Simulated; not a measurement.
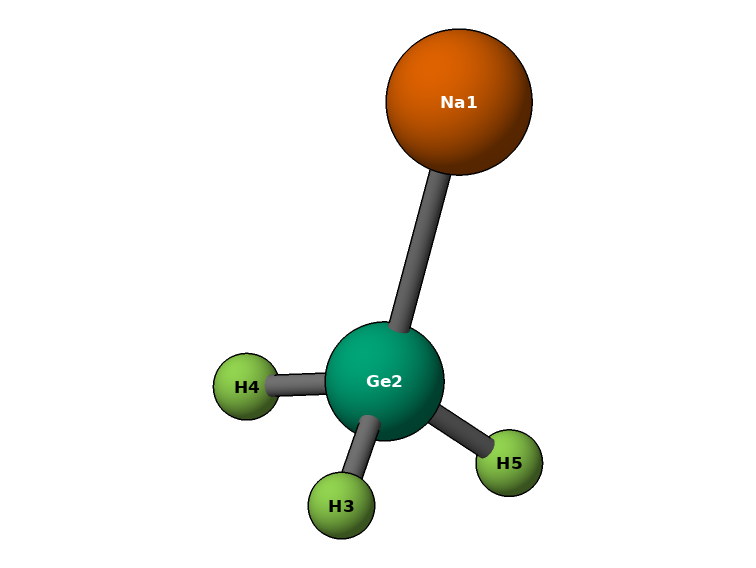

The questions are on Mulliken charges. The geometry was computed by an optimisation with PBE0-D4/def2-TZVP. No frequency run is at hand to confirm it as a minimum. Method: RKS PBE0-D4/def2-TZVP.

Give the Mulliken charges atom by atom.

```json
{"atom": "Na1", "value (e)": "0.55"}
{"atom": "Ge2", "value (e)": "−0.41"}
{"atom": "H3", "value (e)": "−0.05"}
{"atom": "H4", "value (e)": "−0.05"}
{"atom": "H5", "value (e)": "−0.05"}
```

Mulliken values depend strongly on the basis set and can even reverse the polarity of a bond.

Time and hardware: the PBE0-D4/def2-TZVP relaxation behind this (5 atoms in its input) took 9.5 s on 2 threads of Arm Neoverse V2. The host was shared, and the program was a development build.
